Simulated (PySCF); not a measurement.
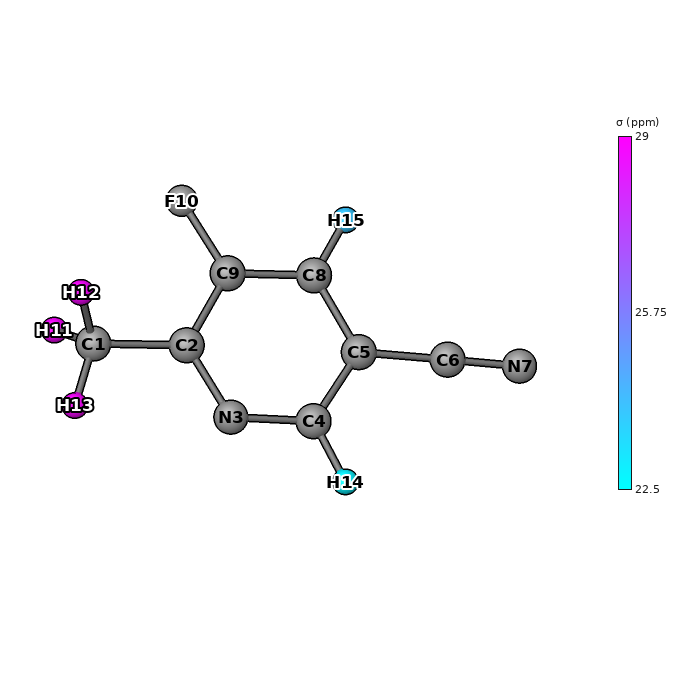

Atoms are coloured by their isotropic NMR shieldings (H only, the others grey). The geometry was computed by an optimisation with GFN2-xTB. No frequency run is at hand to confirm it as a minimum. Level of theory: GIAO PBE0/pcSseg-1 NMR shielding, non-relativistic, gas phase (PySCF 2.14.0).

Question: Which H atom is the most shielded (lowest chemical shift)?

Answer: H11, H12 (28.82 ppm).

Question: Which H atom is the least shielded (highest chemical shift)?

Answer: H14 (22.85 ppm).

Question: How wide is the range of H shifts?

Answer: 5.97 ppm.

List the isotropic NMR shieldings of the H atoms.

| atom | σ (ppm) |
| --- | --- |
| H11 | 28.82 |
| H12 | 28.82 |
| H13 | 28.81 |
| H14 | 22.85 |
| H15 | 23.96 |

Cost: the PBE0/pcSseg-1 NMR shielding run behind this (15 atoms in its input) took 21 s on one thread of AMD EPYC 9R45, with a peak memory of 0.84 GiB. The host was shared, so the time is rough.
